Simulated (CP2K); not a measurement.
# [C2H3BCl2]+ (SMILES [CH2][CH+]B(Cl)Cl): GFN2-xTB

What is the energy change on altering one bond length of [C2H3BCl2]+ at GFN2-xTB? 

The calculation is run with CP2K 2026.2.

3 further runs of the same task are left out: 3 set aside as unsound or not needed.

**1. Starting point**

[C2H3BCl2]+ has 8 atoms, charge +1, and is taken as a doublet. As SMILES, `[CH2][CH+]B(Cl)Cl`. The shape is that of a GFN2-xTB optimisation. This is one conformer, not always the lowest.

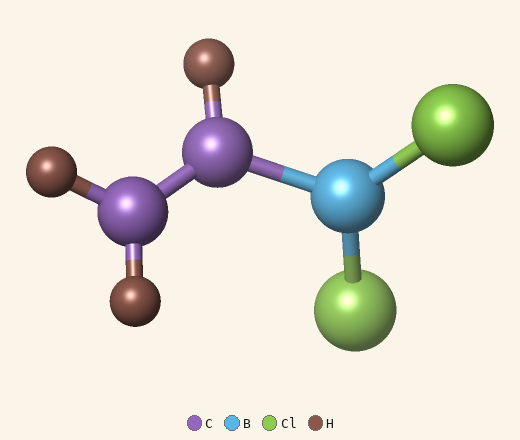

The structure, seen from a chosen angle (carbon purple, boron blue, chlorine green, hydrogen brown).

**2. Energy and gradient at GFN2-xTB**

Contents of molecule.inp:

```
&GLOBAL
   PROJECT molecule
   RUN_TYPE ENERGY_FORCE
   PRINT_LEVEL MEDIUM
&END GLOBAL

&FORCE_EVAL
   METHOD QUICKSTEP
   &DFT
      CHARGE 1
      MULTIPLICITY 2
      UKS T
      &QS
         METHOD XTB
         EPS_DEFAULT 1.0E-10
         &XTB
            GFN_TYPE TBLITE
            &TBLITE
               METHOD GFN2
            &END TBLITE
            CHECK_ATOMIC_CHARGES F
         &END XTB
      &END QS
      &POISSON
         PERIODIC NONE
         POISSON_SOLVER ANALYTIC
      &END POISSON
      &SCF
         SCF_GUESS ATOMIC
         EPS_SCF 1.0E-07
         MAX_SCF 150
         ADDED_MOS 2
         &DIAGONALIZATION
            ALGORITHM STANDARD
         &END DIAGONALIZATION
         &MIXING
            METHOD DIRECT_P_MIXING
            ALPHA 0.4
         &END MIXING
      &END SCF
      &PRINT
         &MOMENTS
            PERIODIC F
            REFERENCE COM
            MAX_MOMENT 1
         &END MOMENTS
         &MO ON
            ENERGIES T
            OCCUPATION_NUMBERS T
            NDIGITS 6
            &EACH
               QS_SCF 0
            &END EACH
            ADD_LAST NUMERIC
         &END MO
         &HIRSHFELD OFF
         &END HIRSHFELD
      &END PRINT
   &END DFT
   &SUBSYS
      &CELL
         ABC [angstrom] 14.7 15.1 16.1
         PERIODIC NONE
      &END CELL
      &COORD
         C      7.552680     6.948635     9.040245
         C      7.588070     8.096185     8.414405
         B      7.460140     8.319555     6.804695
         Cl     6.006100     7.707555     6.196915
         Cl     8.693900     9.111945     5.997585
         H      7.781890     6.886795    10.102415
         H      7.344390     5.988055     8.589215
         H      7.730990     9.043555     8.926885
      &END COORD
   &END SUBSYS
   &PRINT
      &FORCES ON
      &END FORCES
   &END PRINT
&END FORCE_EVAL
```

Command:

```
$ OMP_NUM_THREADS=1 cp2k.psmp -i molecule.inp > molecule.out 2>&1
```

The log of the run, cut to the lines that bear on the results:

```text
CP2K| version string:                                       CP2K version 2026.2
[...]
 GLOBAL| Method name                                                        CP2K
[...]
 GLOBAL| Run type                                                   ENERGY_FORCE
[...]
                             - Atoms:                                          8
[...]
                             - Spherical basis functions:                     33
[...]
 Number of electrons:                                                         14
[...]
  *** SCF run converged in    27 steps ***
[...]
  Fermi energy:                                                -0.61116036902385
[...]
 TB_DIPOLE| Moment [Debye]          0.41835042      -1.26737119       4.30248335
 TB_DIPOLE| Derivative [a.u.]       0.00000000       0.00000000       0.00000000
[...]
 ENERGY| Total FORCE_EVAL ( QS ) energy [hartree]            -15.649800883152736
 FORCES| Atomic forces [hartree/bohr]
 FORCES|   Atom     x               y               z               |f|
 FORCES|      1 -2.56308583E-05 -3.81858549E-04 -3.50765630E-05   3.84321815E-04
 FORCES|      2 -3.56231020E-05  1.00116705E-04  2.44543211E-05   1.09042990E-04
 FORCES|      3  3.40528552E-06  1.24697159E-04 -3.66102315E-04   3.86771099E-04
 FORCES|      4  1.13212594E-04  7.76347148E-05  1.14067128E-04   1.78481232E-04
 FORCES|      5 -1.14772895E-04 -1.49412534E-04  1.73131209E-04   2.55873677E-04
 FORCES|      6  4.90422540E-05  6.31954563E-05  1.30938184E-04   1.53439292E-04
 FORCES|      7  3.60523475E-05  9.18132550E-05 -5.68644643E-06   9.88017268E-05
 FORCES|      8 -2.56856257E-05  7.38137931E-05 -3.57255175E-05   8.59333464E-05
 FORCES| Sum    -6.52791352E-17  6.11855944E-16  1.40532930E-16
 FORCES| Total atomic force                                       6.31172374E-16
[...]
```

Run time: 0.36 s. Hardware: 1 thread of Arm Neoverse V1, shared host.

**3. The distorted shape, same level**

Contents of calc.inp:

```
&GLOBAL
    PROJECT_NAME calc
    RUN_TYPE ENERGY_FORCE
    PRINT_LEVEL MEDIUM
&END GLOBAL
&FORCE_EVAL
    METHOD QS
    &DFT
        CHARGE 1
        MULTIPLICITY 2
        UNRESTRICTED_KOHN_SHAM T
        &QS
            METHOD XTB
            EPS_DEFAULT 1.0E-10
            &XTB
                GFN_TYPE TBLITE
                &TBLITE
                    METHOD GFN2
                &END TBLITE
                CHECK_ATOMIC_CHARGES F
            &END XTB
        &END QS
        &POISSON
            PERIODIC NONE
            POISSON_SOLVER ANALYTIC
        &END POISSON
        &SCF
            SCF_GUESS ATOMIC
            EPS_SCF 1.0E-07
            MAX_SCF 150
            ADDED_MOS 2
            &DIAGONALIZATION
                ALGORITHM STANDARD
            &END DIAGONALIZATION
            &MIXING
                METHOD DIRECT_P_MIXING
                ALPHA 0.4
            &END MIXING
        &END SCF
        &PRINT
            &MOMENTS
                PERIODIC F
                REFERENCE COM
                MAX_MOMENT 1
            &END MOMENTS
            &MO ON
                ENERGIES T
                OCCUPATION_NUMBERS T
                NDIGITS 6
                &EACH
                    QS_SCF 0
                &END EACH
                ADD_LAST NUMERIC
            &END MO
            &HIRSHFELD OFF
            &END HIRSHFELD
        &END PRINT
    &END DFT
    &SUBSYS
        &CELL
            ABC [angstrom] 15.2 15.1 16.1
            PERIODIC NONE
        &END CELL
        &COORD
            C      8.057125     6.948635     9.046937
            C      8.092515     8.096185     8.421096
            B      7.964585     8.319555     6.811387
            Cl     6.001655     7.493365     5.990894
            Cl     9.198345     9.111945     6.004276
            H      8.286335     6.886795    10.109107
            H      7.848835     5.988055     8.595906
            H      8.235435     9.043555     8.933576
        &END COORD
    &END SUBSYS
    &PRINT
        &FORCES ON
        &END FORCES
    &END PRINT
&END FORCE_EVAL
```

Command:

```
$ OMP_NUM_THREADS=1 cp2k.psmp -i calc.inp -o calc.out
```

The log of the run, cut to the lines that bear on the results:

```text
CP2K| version string:                                       CP2K version 2026.2
[...]
 GLOBAL| Method name                                                        CP2K
[...]
 GLOBAL| Run type                                                   ENERGY_FORCE
[...]
                             - Atoms:                                          8
[...]
                             - Spherical basis functions:                     33
[...]
 Number of electrons:                                                         14
[...]
  *** SCF run converged in    54 steps ***
[...]
  Fermi energy:                                                -0.61561560974301
[...]
 TB_DIPOLE| Moment [Debye]          1.46585447      -0.71259198       4.27149743
 TB_DIPOLE| Derivative [a.u.]       0.00000000       0.00000000       0.00000000
[...]
 ENERGY| Total FORCE_EVAL ( QS ) energy [hartree]            -15.603661274423359
 FORCES| Atomic forces [hartree/bohr]
 FORCES|   Atom     x               y               z               |f|
 FORCES|      1  2.81396965E-04 -6.02449809E-03  6.94432083E-03   9.19768195E-03
 FORCES|      2 -1.33681691E-02  2.82318793E-03 -2.78172580E-02   3.09915824E-02
 FORCES|      3 -1.29251246E-03  1.18191437E-03 -1.18030931E-03   2.11202275E-03
 FORCES|      4  4.34463626E-02  1.84137608E-02  1.69924532E-02   5.01537284E-02
 FORCES|      5 -3.00399571E-02 -1.64362835E-02  5.53958980E-03   3.46877139E-02
 FORCES|      6  6.36103087E-04 -3.00158206E-04 -2.29861962E-04   7.39972031E-04
 FORCES|      7 -2.78653239E-04  7.51565568E-04 -4.98530061E-04   9.43944200E-04
 FORCES|      8  6.15429310E-04 -4.09488861E-04  2.49595535E-04   7.80212980E-04
 FORCES| Sum     1.88434338E-16 -1.65991353E-16  1.30375311E-16
 FORCES| Total atomic force                                       2.82945844E-16
[...]
```

Wall time 0.44 s (1 thread of Arm Neoverse V1, shared host).

**4. Outcome**

Level: GFN2-xTB.

| quantity | value |
| --- | --- |
| first shape: total energy | -15.64980 Eh |
| first shape: HOMO energy (highest over α and β) | -16.74 eV |
| first shape: LUMO energy (lowest over α and β) | -16.53 eV |
| first shape: largest force on an atom | 0.020 eV/Å |
| distorted shape: total energy | -15.60366 Eh |
| distorted shape: HOMO energy (highest over α and β) | -16.83 eV |
| distorted shape: LUMO energy (lowest over α and β) | -16.68 eV |
| distorted shape: largest force on an atom | 2.579 eV/Å |
| energy change with the B3–Cl4 bond stretched from 1.691 to 2.282 Å | 1.256 eV |

With the B3–Cl4 bond stretched from 1.691 to 2.282 Å the energy rises by 1.26 eV (29 kcal/mol).
